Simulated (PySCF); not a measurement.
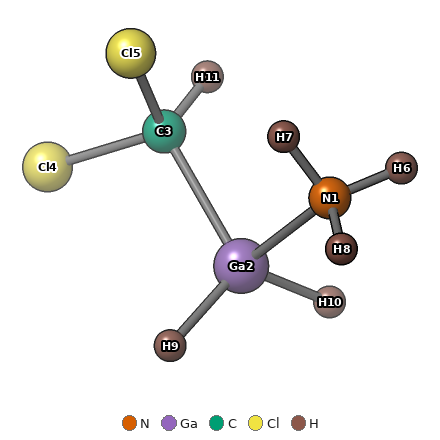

CH₆Cl₂GaN, SMILES [NH3+][GaH2-][CH](Cl)Cl, singlet. Vertical core-electron binding energies by ΔSCF (SCAN, pcX-2 on the ionised atom, pcseg-1 elsewhere, spin-free X2C; PySCF, at a PBE0-D3(BJ)/def2-SVP geometry (no frequency check)), gas phase, against the vacuum level. One atom of each kind was ionised; within a panel, areas follow the number of like atoms and 2j + 1 (2p levels are split by first-order spin-orbit coupling, an approximation), each panel is scaled alone, Gaussians of 0.6 eV full width. Only the regions named are shown.

Question: Predict the Cl 2p and C 1s photoelectron lines.

Answer:
```csv
level,atoms,binding energy (eV)
Cl 2p1/2,"Cl4, Cl5",207.3
Cl 2p3/2,"Cl4, Cl5",205.7
C 1s,C3,292.4
```

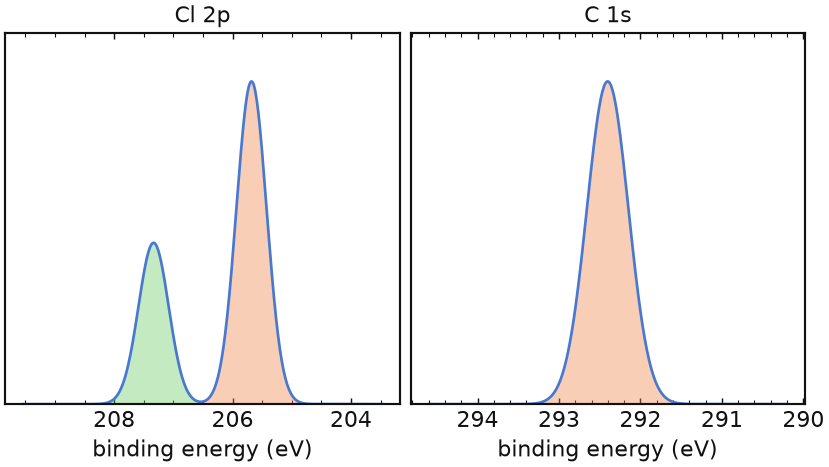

Caveats: one conformer of a flexible molecule.

The PySCF run behind this (11 atoms in its input) took 31 s (wall time) on one thread of Arm Neoverse V1, with a peak memory of 0.52 GiB. The host was shared with other jobs, which can slow a run.
